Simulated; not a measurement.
**C4H10SSi: shift of H14 from C5 to Si6**

Wanted: the energy profile along the shift of H14 from C5 to Si6, from relaxed end points and a band of images. SMILES of the start: CC1(CS)C[SiH2]1.

Method: RKS B3LYP-D4/6-31G*.

### 1 The structure to begin with

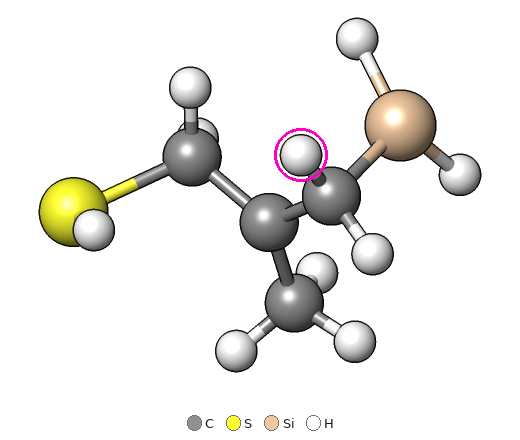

The starting structure, seen from a chosen angle (carbon grey, sulfur yellow, silicon light orange, hydrogen white). Ringed: H14.

As a file:

```xyz
16

C    -0.5381   -1.5581   -0.0740
C    -0.0465   -0.1106   -0.2942
C     1.3962    0.1280   -0.0147
S     2.4377   -0.4475   -1.4448
C    -0.9724    1.0305   -0.4322
Si   -1.0852    1.1106    1.3496
H    -0.0905   -2.1972   -0.7943
H    -1.6283   -1.5452   -0.2669
H    -0.3679   -1.8672    0.9641
H     1.6696    1.1887    0.1491
H     1.7469   -0.4190    0.9105
H     1.7189    0.2828   -2.3295
H    -1.9588    0.8644   -0.9587
H    -0.5973    1.9444   -0.8775
H     0.1054    1.5360    2.1080
H    -1.8126    0.0368    2.0501
```

### 2 End point A

File input.yaml:

```yaml
crystal:
  periodic: [false, false, false]
  atoms:
    - { symbol: C, position_ang: [-0.5381, -1.5581, -0.074] }
    - { symbol: C, position_ang: [-0.0465, -0.1106, -0.2942] }
    - { symbol: C, position_ang: [1.3962, 0.128, -0.0147] }
    - { symbol: S, position_ang: [2.4377, -0.4475, -1.4448] }
    - { symbol: C, position_ang: [-0.9724, 1.0305, -0.4322] }
    - { symbol: Si, position_ang: [-1.0852, 1.1106, 1.3496] }
    - { symbol: H, position_ang: [-0.0905, -2.1972, -0.7943] }
    - { symbol: H, position_ang: [-1.6283, -1.5452, -0.2669] }
    - { symbol: H, position_ang: [-0.3679, -1.8672, 0.9641] }
    - { symbol: H, position_ang: [1.6696, 1.1887, 0.1491] }
    - { symbol: H, position_ang: [1.7469, -0.419, 0.9105] }
    - { symbol: H, position_ang: [1.7189, 0.2828, -2.3295] }
    - { symbol: H, position_ang: [-1.9588, 0.8644, -0.9587] }
    - { symbol: H, position_ang: [-0.5973, 1.9444, -0.8775] }
    - { symbol: H, position_ang: [0.1054, 1.536, 2.108] }
    - { symbol: H, position_ang: [-1.8126, 0.0368, 2.0501] }
basis:
  gaussian: { orbitals: "6-31G*" }
hamiltonian:
  xc: b3lyp
  dispersion: d4
relax:
  f_tol: 0.02
  max_steps: 50
```

On the command line:

```sh
$ dft run input.yaml --threads 2 --pin off --max-ram 3072MiB --backend cpu --events-out ev --progress --plain --runs-dir out
```

The program printed:

```text
Warning: RAYON_NUM_THREADS=2 ignored (pool sized by the plan → 2); use --threads N
The last accepted step is kept in <dir> (removed where the run ends without a failure and the disk answers)
Engine: dft, x86_64-unknown-linux-gnu
Functional definition: B3LYP
  parameter a0 = 0.2
  parameter ax = 0.72
  parameter ac = 0.81
  exchange = (1 - a0 - ax)*slater_x + ax*b88_x + a0*exact_x
  correlation = (1 - ac)*vwn_rpa_c + ac*lyp_c
1355 factors; integrals over basis functions are off by at most 5.8e-4 eV
mean field evaluation 1: about -23011.4935 eV, gradient 6.2e1 eV
mean field evaluation 2: about -22988.2301 eV, gradient 1.0e2 eV
mean field evaluation 4: about -23021.2938 eV, gradient 1.2e1 eV
mean field evaluation 8: about -23021.6759 eV, gradient 2.5e-1 eV
mean field evaluation 16: about -23021.6761 eV, gradient 6.4e-5 eV
mean field -23021.67605915 eV, -846.0309905212 hartree, gradient 6.4e-5 eV, S^2 0.000000; 0 other end points of the search recorded, 0 dependent functions left out
the calculation of the forces begins
reference -23021.67633166 eV, -846.0310005359 hartree; 32, 32 occupied and 86, 86 virtual orbitals, 1355 factors
relax step   1: F+E_penalty+E_count = -23022.37407949 eV  Δ(F+E_penalty+E_count) = +0.000e0 eV  max|allowed force component| = 3.673e0 eV/Å  Δτ_max = 0.0000 Å  (27 SCF iters, accepted)
these checks for a lower state are left out or cut short: starts, cluster_reference, orbital_swaps, neighbouring_geometries, increment
1355 factors; integrals over basis functions are off by at most 6.2e-4 eV
mean field -23022.28069291 eV, -846.0532104020 hartree, gradient 1.7e-5 eV, S^2 0.000000; 0 other end points of the search recorded, 0 dependent functions left out
the calculation of the forces begins
reference -23022.28096530 eV, -846.0532204123 hartree; 32, 32 occupied and 86, 86 virtual orbitals, 1355 factors
relax step   2: F+E_penalty+E_count = -23022.96316507 eV  Δ(F+E_penalty+E_count) = -5.891e-1 eV  max|allowed force component| = 2.184e0 eV/Å  Δτ_max = 0.1947 Å  (29 SCF iters, accepted)
these checks for a lower state are left out or cut short: starts, cluster_reference, orbital_swaps, neighbouring_geometries, increment
1355 factors; integrals over basis functions are off by at most 5.8e-4 eV
mean field -23022.45676818 eV, -846.0596810491 hartree, gradient 2.3e-5 eV, S^2 0.000000; 0 other end points of the search recorded, 0 dependent functions left out
the calculation of the forces begins
reference -23022.45703718 eV, -846.0596909346 hartree; 32, 32 occupied and 86, 86 virtual orbitals, 1355 factors
relax step   3: F+E_penalty+E_count = -23023.14625875 eV  Δ(F+E_penalty+E_count) = -1.831e-1 eV  max|allowed force component| = 8.877e-1 eV/Å  Δτ_max = 0.1999 Å  (30 SCF iters, accepted)
these checks for a lower state are left out or cut short: starts, cluster_reference, orbital_swaps, neighbouring_geometries, increment
1355 factors; integrals over basis functions are off by at most 5.6e-4 eV
mean field evaluation 32: about -23022.4072 eV, gradient 5.1e0 eV
mean field -23022.57550839 eV, -846.0640446712 hartree, gradient 1.0e-5 eV, S^2 0.000000; 0 other end points of the search recorded, 0 dependent functions left out
the calculation of the forces begins
reference -23022.57577700 eV, -846.0640545424 hartree; 32, 32 occupied and 86, 86 virtual orbitals, 1355 factors
relax step   4: F+E_penalty+E_count = -23023.26532165 eV  Δ(F+E_penalty+E_count) = -1.191e-1 eV  max|allowed force component| = 6.698e-1 eV/Å  Δτ_max = 0.1080 Å  (30 SCF iters, accepted)
these checks for a lower state are left out or cut short: starts, cluster_reference, orbital_swaps, neighbouring_geometries, increment
1355 factors; integrals over basis functions are off by at most 5.4e-4 eV
mean field -23022.76250069 eV, -846.0709165113 hartree, gradient 2.3e-5 eV, S^2 0.000000; 0 other end points of the search recorded, 0 dependent functions left out
the calculation of the forces begins
reference -23022.76277277 eV, -846.0709265101 hartree; 32, 32 occupied and 86, 86 virtual orbitals, 1355 factors
relax step   5: F+E_penalty+E_count = -23023.45507565 eV  Δ(F+E_penalty+E_count) = -1.898e-1 eV  max|allowed force component| = 1.093e0 eV/Å  Δτ_max = 0.1943 Å  (30 SCF iters, accepted)
these checks for a lower state are left out or cut short: starts, cluster_reference, orbital_swaps, neighbouring_geometries, increment
1355 factors; integrals over basis functions are off by at most 5.3e-4 eV
mean field -23022.89467528 eV, -846.0757738381 hartree, gradient 1.0e-5 eV, S^2 0.000000; 0 other end points of the search recorded, 0 dependent functions left out
the calculation of the forces begins
reference -23022.89494841 eV, -846.0757838753 hartree; 32, 32 occupied and 86, 86 virtual orbitals, 1355 factors
relax step   6: F+E_penalty+E_count = -23023.58857953 eV  Δ(F+E_penalty+E_count) = -1.335e-1 eV  max|allowed force component| = 1.110e0 eV/Å  Δτ_max = 0.1957 Å  (29 SCF iters, accepted)
these checks for a lower state are left out or cut short: starts, cluster_reference, orbital_swaps, neighbouring_geometries, increment
1355 factors; integrals over basis functions are off by at most 5.2e-4 eV
mean field -23023.02927664 eV, -846.0807203470 hartree, gradient 1.8e-5 eV, S^2 0.000000; 0 other end points of the search recorded, 0 dependent functions left out
the calculation of the forces begins
reference -23023.02954963 eV, -846.0807303791 hartree; 32, 32 occupied and 86, 86 virtual orbitals, 1355 factors
relax step   7: F+E_penalty+E_count = -23023.72066011 eV  Δ(F+E_penalty+E_count) = -1.321e-1 eV  max|allowed force component| = 4.985e-1 eV/Å  Δτ_max = 0.1026 Å  (28 SCF iters, accepted)
these checks for a lower state are left out or cut short: starts, cluster_reference, orbital_swaps, neighbouring_geometries, increment
1355 factors; integrals over basis functions are off by at most 5.1e-4 eV
mean field evaluation 64: about -23022.9768 eV, gradient 5.5e-4 eV
mean field -23022.97679700 eV, -846.0787917555 hartree, gradient 2.3e-5 eV, S^2 0.000000; 0 other end points of the search recorded, 0 dependent functions left out
the calculation of the forces begins
reference -23022.97706718 eV, -846.0788016845 hartree; 32, 32 occupied and 86, 86 virtual orbitals, 1355 factors
relax step   8: F+E_penalty+E_count = -23023.67304522 eV  Δ(F+E_penalty+E_count) = +4.761e-2 eV  max|allowed force component| = 1.205e0 eV/Å  Δτ_max = 0.2000 Å  (28 SCF iters, rejected (line search))
these checks for a lower state are left out or cut short: starts, cluster_reference, orbital_swaps, neighbouring_geometries, increment
1355 factors; integrals over basis functions are off by at most 5.1e-4 eV
mean field -23023.08270911 eV, -846.0826839539 hartree, gradient 1.9e-5 eV, S^2 0.000000; 0 other end points of the search recorded, 0 dependent functions left out
the calculation of the forces begins
reference -23023.08298035 eV, -846.0826939216 hartree; 32, 32 occupied and 86, 86 virtual orbitals, 1355 factors
relax step   9: F+E_penalty+E_count = -23023.77729820 eV  Δ(F+E_penalty+E_count) = -5.664e-2 eV  max|allowed force component| = 1.085e-1 eV/Å  Δτ_max = 0.0792 Å  (29 SCF iters, accepted)
these checks for a lower state are left out or cut short: starts, cluster_reference, orbital_swaps, neighbouring_geometries, increment
1355 factors; integrals over basis functions are off by at most 5.1e-4 eV
mean field -23023.08362380 eV, -846.0827175681 hartree, gradient 1.0e-5 eV, S^2 0.000000; 0 other end points of the search recorded, 0 dependent functions left out
the calculation of the forces begins
reference -23023.08389508 eV, -846.0827275375 hartree; 32, 32 occupied and 86, 86 virtual orbitals, 1355 factors
relax step  10: F+E_penalty+E_count = -23023.77915535 eV  Δ(F+E_penalty+E_count) = -1.857e-3 eV  max|allowed force component| = 4.328e-2 eV/Å  Δτ_max = 0.0211 Å  (30 SCF iters, accepted)
these checks for a lower state are left out or cut short: starts, cluster_reference, orbital_swaps, neighbouring_geometries, increment
1355 factors; integrals over basis functions are off by at most 5.1e-4 eV
mean field -23023.08372890 eV, -846.0827214303 hartree, gradient 9.4e-6 eV, S^2 0.000000; 0 other end points of the search recorded, 0 dependent functions left out
the calculation of the forces begins
reference -23023.08399989 eV, -846.0827313892 hartree; 32, 32 occupied and 86, 86 virtual orbitals, 1355 factors
relax step  11: F+E_penalty+E_count = -23023.77965484 eV  Δ(F+E_penalty+E_count) = -4.995e-4 eV  max|allowed force component| = 2.993e-2 eV/Å  Δτ_max = 0.0347 Å  (29 SCF iters, accepted)
these checks for a lower state are left out or cut short: starts, cluster_reference, orbital_swaps, neighbouring_geometries, increment
1355 factors; integrals over basis functions are off by at most 5.1e-4 eV
mean field -23023.08369050 eV, -846.0827200192 hartree, gradient 9.5e-6 eV, S^2 0.000000; 0 other end points of the search recorded, 0 dependent functions left out
the calculation of the forces begins
reference -23023.08396153 eV, -846.0827299796 hartree; 32, 32 occupied and 86, 86 virtual orbitals, 1355 factors
relax step  12: F+E_penalty+E_count = -23023.77985783 eV  Δ(F+E_penalty+E_count) = -2.030e-4 eV  max|allowed force component| = 1.411e-2 eV/Å  Δτ_max = 0.0101 Å  (24 SCF iters, accepted)
1355 factors; integrals over basis functions are off by at most 5.1e-4 eV
mean field evaluation 96: about -23013.8453 eV, gradient 6.0e1 eV
mean field -23023.08369050 eV, -846.0827200192 hartree, gradient 9.5e-6 eV, S^2 0.000000; 1 other end points of the search recorded, 0 dependent functions left out
the calculation of the forces begins
reference -23023.08396153 eV, -846.0827299796 hartree; 32, 32 occupied and 86, 86 virtual orbitals, 1355 factors
Total energy: -23023.78012887 eV, -846.1083136573 hartree
Atom 0 at    -0.537732    -1.563248    -0.042338 Å, force     0.004245    -0.006503    -0.007123 eV/Å
Atom 1 at    -0.036515    -0.142247     0.169326 Å, force     0.003787     0.000014     0.007864 eV/Å
Atom 2 at     1.466092     0.031599     0.070391 Å, force    -0.011322     0.014115     0.000139 eV/Å
Atom 3 at     2.182698    -0.359109    -1.600602 Å, force     0.004442    -0.002445    -0.000644 eV/Å
Atom 4 at    -0.880895     0.971797    -0.500189 Å, force     0.005158     0.001255    -0.001107 eV/Å
Atom 5 at    -0.971784     0.975368     1.366833 Å, force    -0.001198    -0.000685     0.005154 eV/Å
Atom 6 at    -0.295094    -1.909038    -1.054906 Å, force    -0.002122    -0.000605    -0.002759 eV/Å
Atom 7 at    -1.623674    -1.631836     0.086458 Å, force    -0.000089     0.000334     0.000081 eV/Å
Atom 8 at    -0.074295    -2.254602     0.671152 Å, force    -0.001964     0.003311     0.001812 eV/Å
Atom 9 at     1.777065     1.045778     0.338576 Å, force    -0.000032    -0.003098    -0.000287 eV/Å
Atom 10 at     1.981127    -0.656130     0.748239 Å, force     0.002156    -0.005680    -0.001157 eV/Å
Atom 11 at     1.475593     0.568540    -2.282086 Å, force    -0.000971    -0.001224     0.000629 eV/Å
Atom 12 at    -1.735370     0.641554    -1.088640 Å, force    -0.000704     0.001399     0.000904 eV/Å
Atom 13 at    -0.326794     1.774617    -0.987159 Å, force    -0.000666    -0.001683    -0.002486 eV/Å
Atom 14 at    -0.241464     2.027836     2.108053 Å, force    -0.002212     0.000933    -0.002875 eV/Å
Atom 15 at    -2.181858     0.456522     2.041495 Å, force     0.001491     0.000563     0.001855 eV/Å
Dipole moment:    -0.278858     0.154818     0.198063 e Å
```

Run time: 24 s. Hardware: 2 threads of AMD EPYC 9R45 (Zen 5), shared host; peak memory 0.32 GiB.

Step by step:

```tsv
step	energy from step 1 (eV)	largest force component (eV/Å)
1	0.0000	3.6731
2	-0.5891	2.1841
3	-0.7722	0.8877
4	-0.8912	0.6698
5	-1.0810	1.0931
6	-1.2145	1.1097
7	-1.3466	0.4985
8x	-1.2990	1.2049
9	-1.4032	0.1085
10	-1.4051	0.0433
11	-1.4056	0.0299
12	-1.4058	0.0141
```

Step 1 is the start. 1 step was tried and not accepted (marked x).

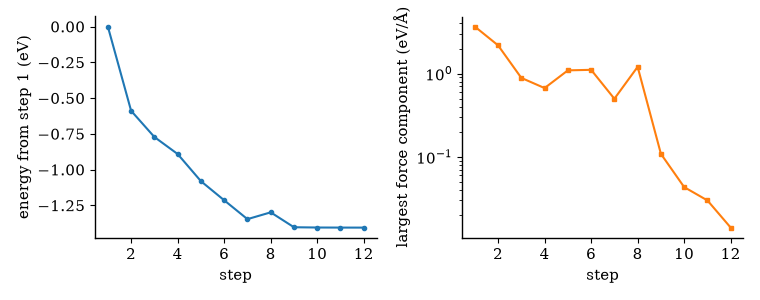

Energy and largest force along the relaxation.

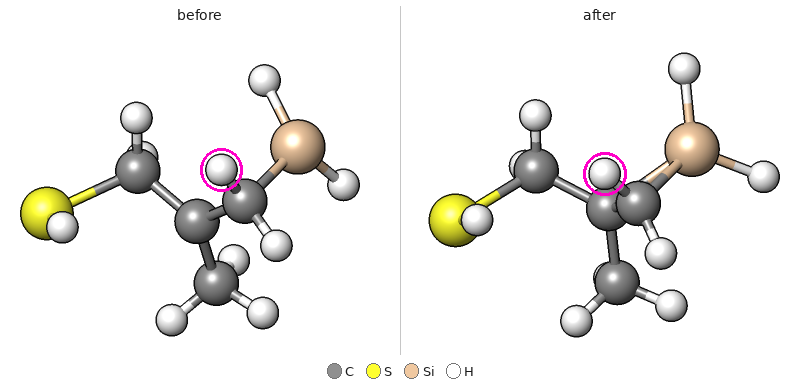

The structure before (left) and after (right), drawn at the same scale.

After: Bond lengths (14 of 16 bonds, heavy atoms first): C1–C2 1.522 Å, C2–C3 1.516 Å, C3–S4 1.860 Å, C2–C5 1.550 Å, C2–Si6 1.886 Å, C5–Si6 1.869 Å, C1–H7 1.097 Å, C1–H8 1.096 Å, C1–H9 1.096 Å, C3–H10 1.094 Å, C3–H11 1.094 Å, S4–H12 1.351 Å, C5–H13 1.089 Å, C5–H14 1.090 Å. Angles (14 of 31 angles, heavy atoms first): C1–C2–C3 115.1°, C1–C2–C5 115.6°, C1–C2–Si6 118.6°, C3–C2–C5 115.4°, C3–C2–Si6 117.7°, C5–C2–Si6 65.1°, C2–C3–S4 114.6°, C2–C5–Si6 66.2°, C2–Si6–C5 48.7°, C2–C1–H7 110.5°, C2–C1–H8 111.6°, C2–C1–H9 111.0°, C2–C3–H10 111.8°, C2–C3–H11 110.7°.

Pairs that crossed the distance rule for bonds on the way: came closer C2–Si6.

### 3 End point B

The second end starts from a geometry with the move made by hand.

input.yaml: that of step 2 with these lines changed.

```diff
@@ -16,3 +16,3 @@
     - { symbol: H, position_ang: [-1.9588, 0.8644, -0.9587] }
-    - { symbol: H, position_ang: [-0.5973, 1.9444, -0.8775] }
+    - { symbol: H, position_ang: [-1.71325, 2.28566, 0.80335] }
     - { symbol: H, position_ang: [0.1054, 1.536, 2.108] }
```

On the command line:

```sh
$ dft run input.yaml --threads 2 --pin off --max-ram 3072MiB --backend cpu --events-out ev --progress --plain --runs-dir out
```

The program printed, shortened:

```text
Warning: RAYON_NUM_THREADS=2 ignored (pool sized by the plan → 2); use --threads N
[...]
Functional definition: B3LYP
[...]
1353 factors; integrals over basis functions are off by at most 5.4e-4 eV
[...]
mean field -23019.51164898 eV, -845.9514499147 hartree, gradient 4.4e-5 eV, S^2 0.000000; 0 other end points of the search recorded, 0 dependent functions left out
[...]
relax step  12: F+E_penalty+E_count = -23024.26039341 eV  Δ(F+E_penalty+E_count) = -5.377e-2 eV  max|allowed force component| = 3.015e-1 eV/Å  Δτ_max = 0.1936 Å  (28 SCF iters, accepted)
[...]
1353 factors; integrals over basis functions are off by at most 6.8e-4 eV
[...]
mean field -23023.63643682 eV, -846.1030330719 hartree, gradient 2.3e-5 eV, S^2 0.000000; 0 other end points of the search recorded, 0 dependent functions left out
[...]
reference -23023.63672514 eV, -846.1030436673 hartree; 32, 32 occupied and 86, 86 virtual orbitals, 1353 factors
```

### 4 The log goes on: end point B relaxed

The log, continued, shortened:

```text
relax step  13: F+E_penalty+E_count = -23024.28811032 eV  Δ(F+E_penalty+E_count) = -2.772e-2 eV  max|allowed force component| = 2.525e-1 eV/Å  Δτ_max = 0.1773 Å  (28 SCF iters, accepted)
[...]
relax step  19: F+E_penalty+E_count = -23024.33570258 eV  Δ(F+E_penalty+E_count) = -4.482e-4 eV  max|allowed force component| = 3.470e-2 eV/Å  Δτ_max = 0.0214 Å  (24 SCF iters, accepted)
[...]
Atom 12 at    -2.150535    -0.080763     0.092838 Å, force     0.000225     0.001908    -0.001979 eV/Å
Atom 13 at    -1.856058     2.894377     0.343110 Å, force    -0.001975     0.000206     0.000215 eV/Å
Atom 14 at     0.340255     2.452412     1.227829 Å, force     0.000371    -0.000816     0.000108 eV/Å
Atom 15 at    -1.621759     1.906717     2.518487 Å, force     0.002244     0.001791     0.000469 eV/Å
Dipole moment:    -0.199476    -0.162404     0.094478 e Å
```

Run time: 37 s. Hardware: 2 threads of AMD EPYC 9R45 (Zen 5), shared host; peak memory 0.33 GiB.

Relaxation path:

```tsv
step	energy from step 1 (eV)	largest force component (eV/Å)
1	0.0000	4.0601
2	-1.3058	2.0646
3	-1.9623	1.0194
4	-2.4168	1.1654
5	-2.8343	1.2365
6	-3.1748	0.8882
7	-3.4248	0.7364
8	-3.6231	0.7844
9	-3.7799	0.3048
10	-3.9086	0.3854
11	-4.0014	0.3106
12	-4.0551	0.3015
13	-4.0828	0.2525
14	-4.1044	0.3007
15	-4.1176	0.1377
16	-4.1265	0.1045
17	-4.1285	0.0938
18	-4.1300	0.0475
19	-4.1304	0.0347
20	-4.1306	0.0073
```

Step 1 is the start.

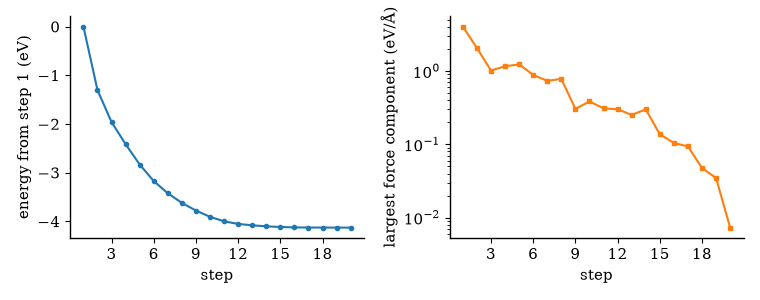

Energy and largest force along the relaxation.

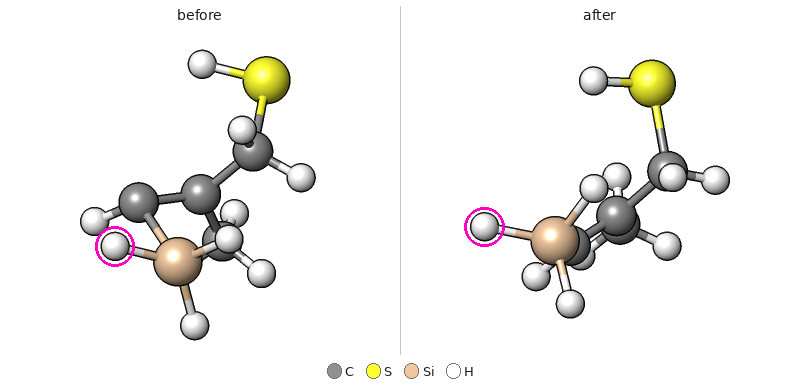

Before and after, at one scale.

After: Bond lengths (14 of 15 bonds, heavy atoms first): C1–C2 1.508 Å, C2–C3 1.507 Å, C3–S4 1.854 Å, C2–C5 1.347 Å, C5–Si6 1.867 Å, C1–H7 1.097 Å, C1–H8 1.093 Å, C1–H9 1.099 Å, C3–H10 1.090 Å, C3–H11 1.095 Å, S4–H12 1.350 Å, C5–H13 1.093 Å, Si6–H14 1.489 Å, Si6–H15 1.487 Å. Angles (14 of 25 angles, heavy atoms first): C1–C2–C3 115.1°, C1–C2–C5 122.1°, C3–C2–C5 122.7°, C2–C3–S4 113.0°, C2–C5–Si6 129.9°, C2–C1–H7 110.6°, C2–C1–H8 111.7°, C2–C1–H9 110.6°, C2–C3–H10 112.5°, C2–C3–H11 110.7°, S4–C3–H10 108.6°, S4–C3–H11 103.7°, C3–S4–H12 96.0°, C2–C5–H13 115.8°.

(Part 1 of 4 ends here.)
